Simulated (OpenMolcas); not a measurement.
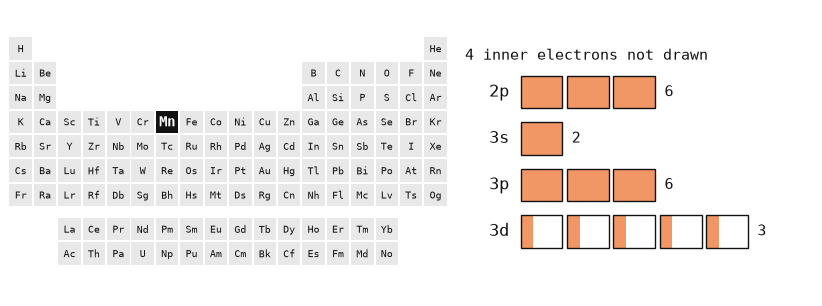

Left, the place of manganese in the periodic table; right, the outer shells of the leading configuration of the lowest level: a box for each of the 2l + 1 orbitals, shaded by the share of the shell that is filled, with the electron count at the right.

## Multiconfigurational calculation for Mn⁴⁺ complex (part 1 of 2)

Mn⁴⁺ with 6 ligands (Cl; octahedron, 2.241 Å), embedded in Cs2ZrCl6 by model potentials and point charges, whose field is part of the energies. Computed at this level: state-averaged CASSCF, active space 3 electrons in the shell 3d, basis ANO-RCC-VDZP on the metal and ANO-RCC-VDZP on the ligands, DKH2 scalar Hamiltonian, spin-orbit coupling by RASSI with atomic mean-field integrals (OpenMolcas).

The input:
```
&GATEWAY
Basis set
Mn.ANO-RCC-VDZP.
Mn1 0.0 0.0 0.0 Angstrom
End of basis
Basis set
Cl.ANO-RCC-VDZP.
L1 2.241000 0.000000 0.000000 Angstrom
L2 0.000000 2.241000 0.000000 Angstrom
L3 0.000000 0.000000 2.241000 Angstrom
End of basis
Basis set
Cs.EMB-AIMP.Seijo.0s.0s.ECP.Cs2ZrCl6.
PseudoCharge
* 4 symmetry-unique lattice sites within 7.6 angstrom
End of basis
Basis set
Cl.EMB-AIMP.Seijo.0s.0s.ECP.Cs2ZrCl6.
PseudoCharge
* 12 symmetry-unique lattice sites within 7.6 angstrom
End of basis
Basis set
Zr.EMB-AIMP.Seijo.0s.0s.ECP.Cs2ZrCl6.
PseudoCharge
* 6 symmetry-unique lattice sites within 7.6 angstrom
End of basis
Symmetry
XYZ
AngMom=0.0 0.0 0.0
AMFI
RICD
XField
1385 Angstrom 0
* Evjen-weighted lattice charges
&SEWARD
&RASSCF
FileOrb=start.orb
Symmetry=1
Spin=4
nActEl=3 0 0
Inactive=30 33
Ras2=5 0
CIRoot=10 10 1
SDav=10
CIMx=300
Iter=150 100
PrWF=0.3
OrbListing=Nothing
MaxOrb=1
LevShft=1.0
>>> COPY $Project.JobIph JOB001
&RASSCF
FileOrb=start.orb
Symmetry=1
Spin=2
nActEl=3 0 0
Inactive=30 33
Ras2=5 0
CIRoot=40 40 1
SDav=40
CIMx=300
Iter=150 100
PrWF=0.3
OrbListing=Nothing
MaxOrb=0
LevShft=1.0
>>> COPY $Project.JobIph JOB002
&RASSI
NrOfJobIphs=2 10 40
1 2 3 4 5 6 7 8 9 10
1 2 3 4 5 6 7 8 9 10 11 12 13 14 15 16 17 18 19 20 21 22 23 24 25 26 27
28 29 30 31 32 33 34 35 36 37 38 39 40
IphNames
JOB001
JOB002
EJob
SpinOrbit
DIPRint=1.0
SOCoupling=1000.0
Subsets=2
Property=9
'ANGMOM' 1 'ANGMOM' 2 'ANGMOM' 3 'MLTPL  1' 1 'MLTPL  1' 2 'MLTPL  1' 3
'AMFI' 1 'AMFI' 2 'AMFI' 3
SOProperty=3
'ANGMOM' 1 'ANGMOM' 2 'ANGMOM' 3
```

The file start.orb holds starting orbitals from an earlier step. A driver script formed the levels outside the program, from RASSI's spin-orbit matrix and the active-space energies, averaged over the components of each term or state.

Run as:
```bash
OMP_NUM_THREADS=1 MOLCAS_MEM=2457 MOLCAS_PROJECT=a pymolcas a.inp > a.log  # once for each step of the input, in one work folder
```

The program's output (extracts):
```
--- SEWARD ---
Basis set label: MN.ANO-RCC...5S4P2D1F.

      Electronic valence basis set:
      ------------------
      Associated Effective Charge  25.000000 au
      Associated Actual Charge     25.000000 au
      Nuclear Model: Point charge

      Shell  nPrim  nBasis  Cartesian Spherical Contaminant
         s      21       5        X
         p      15       4        X
         d      10       2                 X
         f       6       1                 X
                  Relativistic Douglas-Kroll-Hess integrals:
                    - DKH order of Hamiltonian: 2
                    - DKH order of Properties : 0
                  Atomic mean-field integrals
--- RASSCF ---
Wave function specifications:
      -----------------------------

      Number of closed shell electrons         126
      Number of electrons in active shells       3
      Max number of holes in RAS1 space          0
      Max nr of electrons in RAS3 space          0
      Number of inactive orbitals               63
      Number of active orbitals                  5
      Number of secondary orbitals              74
      Spin quantum number                      1.5
      State symmetry                             1
Orbital specifications:
      -----------------------

      Symmetry species                           1   2
                                                ag  au
      Frozen orbitals                            0   0
      Inactive orbitals                         30  33
      Active orbitals                            5   0
      RAS1 orbitals                              0   0
      RAS2 orbitals                              5   0
      RAS3 orbitals                              0   0
      Secondary orbitals                        34  40
      Deleted orbitals                           0   0
      Number of basis functions                 69  73
      Number of CSFs                            10
      Number of root(s) required                10
      Iter CI   SX   CI       RASSCF       Energy    max ROT     max BLB   max BLB  Level Ln srch  Step   QN
          iter iter root      energy       change     param      element    value   shift minimum  type update
 Nr of preliminary CI iterations:   1
      Total energies have been shifted. Add                -3000.00 au
        1   1   10    0  -921.37562226    0.00E+00  -1.06E-01*   4  44 2 -4.99E-01*  1.80   0.00    SX    NO
        2   1   10    0  -922.29493200   -9.19E-01* -1.10E-01*  11  34 2  2.36E-01*  1.40   0.00    SX    NO
        3   1   10    0  -922.67744895   -3.83E-01* -9.94E-02   30  33 1  1.71E-01*  1.09   0.00    SX    NO
        4   1   11    0  -922.83554717   -1.58E-01*  6.15E-02   30  33 1  1.00E-01*  0.88   0.00    SX    NO
        5   1   11    0  -922.89121297   -5.57E-02*  5.05E-02   30  33 1  5.68E-02*  0.80   2.05    LS   YES
        6   1   11    0  -922.91137910   -2.02E-02*  2.73E-02    8  42 1  2.63E-02*  0.73   1.29    QN   YES
        7   1   10    0  -922.92276163   -1.14E-02*  2.33E-02    6  46 2 -2.85E-02*  0.75   1.38    QN   YES
        8   1   10    0  -922.92626690   -3.51E-03*  1.22E-02   10  31 1  7.37E-03*  0.74   1.39    QN   YES
        9   1    9    0  -922.92738965   -1.12E-03* -9.95E-03   30  33 1  5.30E-03*  0.75   1.57    QN   YES
       10   1    9    0  -922.92790495   -5.15E-04* -5.92E-03    4  44 2  3.97E-03*  0.74   1.55    QN   YES
       11   1    9    0  -922.92811488   -2.10E-04* -3.04E-03    8  36 1  2.18E-03*  0.74   1.43    QN   YES
       12   1    8    0  -922.92817811   -6.32E-05* -9.92E-04    8  36 1  1.27E-03*  0.74   1.39    QN   YES
       13   1    8    0  -922.92819334   -1.52E-05*  2.92E-04    4  44 2 -5.28E-04*  0.74   1.31    QN   YES
       14   1    7    0  -922.92819592   -2.58E-06*  1.20E-04    6  46 2 -1.97E-04*  0.74   1.30    QN   YES
       15   1    6    0  -922.92819636   -4.38E-07* -4.86E-05   33  71 2  8.43E-05   0.74   1.33    QN   YES
       16   1    6    0  -922.92819645   -8.57E-08* -1.87E-05    4  44 2  3.24E-05   0.74   1.35    QN   YES
       17   1    6    0  -922.92819647   -1.75E-08* -1.02E-05    4  44 2  1.60E-05   0.74   1.30    QN   YES
       18   1    5    0  -922.92819647   -2.70E-09   3.07E-06   33  68 2  4.94E-06   0.74   1.25    QN   YES
      Convergence after 18 iterations
       19   1    5    0  -922.92819647   -3.13E-10   3.07E-06   24  36 1 -1.61E-06   0.74   1.25    QN   YES
      Natural orbitals and occupation numbers for root  1
      sym 1:   1.000000   1.000000   0.000000   1.000000   0.000000
      Natural orbitals and occupation numbers for root  2
      sym 1:   0.000335   0.999665   0.000335   1.000000   0.999665
      Natural orbitals and occupation numbers for root  3
      sym 1:   0.999684   0.000316   0.999684   1.000000   0.000316
::    RASSCF root number  1 Total energy:  -3923.05713450
::    RASSCF root number  2 Total energy:  -3922.97071399
::    RASSCF root number  3 Total energy:  -3922.97071399
::    RASSCF root number  4 Total energy:  -3922.97071399
::    RASSCF root number  5 Total energy:  -3922.93151007
::    RASSCF root number  6 Total energy:  -3922.93151007
::    RASSCF root number  7 Total energy:  -3922.93151007
::    RASSCF root number  8 Total energy:  -3922.83938600
::    RASSCF root number  9 Total energy:  -3922.83938600
::    RASSCF root number 10 Total energy:  -3922.83938600
--- RASSCF ---
Wave function specifications:
      -----------------------------

      Number of closed shell electrons         126
      Number of electrons in active shells       3
      Max number of holes in RAS1 space          0
      Max nr of electrons in RAS3 space          0
      Number of inactive orbitals               63
      Number of active orbitals                  5
      Number of secondary orbitals              74
      Spin quantum number                      0.5
      State symmetry                             1
Orbital specifications:
      -----------------------

      Symmetry species                           1   2
                                                ag  au
      Frozen orbitals                            0   0
      Inactive orbitals                         30  33
      Active orbitals                            5   0
      RAS1 orbitals                              0   0
      RAS2 orbitals                              5   0
      RAS3 orbitals                              0   0
      Secondary orbitals                        34  40
      Deleted orbitals                           0   0
      Number of basis functions                 69  73
      Number of CSFs                            40
      Number of root(s) required                40
      Iter CI   SX   CI       RASSCF       Energy    max ROT     max BLB   max BLB  Level Ln srch  Step   QN
          iter iter root      energy       change     param      element    value   shift minimum  type update
 Nr of preliminary CI iterations:   1
      Total energies have been shifted. Add                -3000.00 au
        1   1    9    0  -922.83320266    0.00E+00  -1.40E-02   31  37 1 -1.70E-02*  0.78   0.00    SX    NO
        2   1    9    0  -922.83489273   -1.69E-03*  5.59E-03   27  31 1 -8.01E-03*  0.79   0.00    SX    NO
        3   1    9    0  -922.83541814   -5.25E-04* -3.65E-03   27  31 1 -4.41E-03*  0.78   0.00    SX    NO
        4   1    8    0  -922.83561677   -1.99E-04* -2.34E-03   27  31 1 -3.61E-03*  0.78   0.00    SX    NO
        5   1    8    0  -922.83569945   -8.27E-05* -3.45E-03   27  31 1 -2.14E-03*  0.78   2.50    LS   YES
        6   1    8    0  -922.83575121   -5.18E-05* -1.36E-03   19  46 2  3.09E-03*  0.78   1.12    QN   YES
        7   1    8    0  -922.83576524   -1.40E-05* -5.75E-04   19  46 2 -1.15E-03*  0.78   0.79    QN   YES
        8   1    7    0  -922.83576947   -4.22E-06* -4.97E-04   31  37 1  3.12E-04*  0.78   1.62    QN   YES
        9   1    7    0  -922.83577154   -2.08E-06*  3.84E-04   24  33 1 -4.24E-04*  0.78   1.41    QN   YES
       10   1    6    0  -922.83577221   -6.63E-07* -3.22E-04   24  33 1 -2.67E-04*  0.78   1.52    QN   YES
       11   1    6    0  -922.83577248   -2.76E-07* -1.76E-04   22  42 1 -1.07E-04*  0.78   1.48    QN   YES
       12   1    6    0  -922.83577258   -9.42E-08* -4.72E-05   22  36 1  6.46E-05   0.78   1.38    QN   YES
       13   1    5    0  -922.83577260   -2.15E-08* -1.39E-05   22  36 1  2.03E-05   0.78   1.30    QN   YES
       14   1    5    0  -922.83577260   -3.69E-09   5.25E-06   31  36 2  7.17E-06   0.78   1.33    QN   YES
      Convergence after 14 iterations
       15   1    5    0  -922.83577260   -7.22E-10   5.25E-06   25  36 2 -3.56E-06   0.78   1.33    QN   YES
      Natural orbitals and occupation numbers for root  1
      sym 1:   1.005406   0.029736   0.006812   0.990504   0.967542
      Natural orbitals and occupation numbers for root  2
      sym 1:   0.970229   0.006812   0.029736   0.985131   1.008092
      Natural orbitals and occupation numbers for root  3
      sym 1:   0.996797   0.014492   0.019964   0.997787   0.970959
::    RASSCF root number  1 Total energy:  -3922.96373490
::    RASSCF root number  2 Total energy:  -3922.96373490
::    RASSCF root number  3 Total energy:  -3922.95964040
::    RASSCF root number  4 Total energy:  -3922.95964040
::    RASSCF root number  5 Total energy:  -3922.95964040
::    RASSCF root number  6 Total energy:  -3922.92269452
::    RASSCF root number  7 Total energy:  -3922.92269452
::    RASSCF root number  8 Total energy:  -3922.92269452
::    RASSCF root number  9 Total energy:  -3922.89840611
::    RASSCF root number 10 Total energy:  -3922.89785784
::    RASSCF root number 11 Total energy:  -3922.89785784
::    RASSCF root number 12 Total energy:  -3922.89785784
::    RASSCF root number 13 Total energy:  -3922.88692755
::    RASSCF root number 14 Total energy:  -3922.88692755
::    RASSCF root number 15 Total energy:  -3922.88692755
::    RASSCF root number 16 Total energy:  -3922.87370567
::    RASSCF root number 17 Total energy:  -3922.87370567
::    RASSCF root number 18 Total energy:  -3922.86879354
::    RASSCF root number 19 Total energy:  -3922.86879354
::    RASSCF root number 20 Total energy:  -3922.86879354
::    RASSCF root number 21 Total energy:  -3922.82918476
::    RASSCF root number 22 Total energy:  -3922.82918476
::    RASSCF root number 23 Total energy:  -3922.82918475
::    RASSCF root number 24 Total energy:  -3922.82238252
::    RASSCF root number 25 Total energy:  -3922.79521071
::    RASSCF root number 26 Total energy:  -3922.79521071
::    RASSCF root number 27 Total energy:  -3922.79521071
::    RASSCF root number 28 Total energy:  -3922.79166511
::    RASSCF root number 29 Total energy:  -3922.79166511
::    RASSCF root number 30 Total energy:  -3922.79166511
```

(Continued in part 2.) Outcome of the run: converged.

Cost: the OpenMolcas run behind this (15 atoms in its input) took 48 s on one thread of Arm Neoverse N1. The host was shared, so the time is rough.
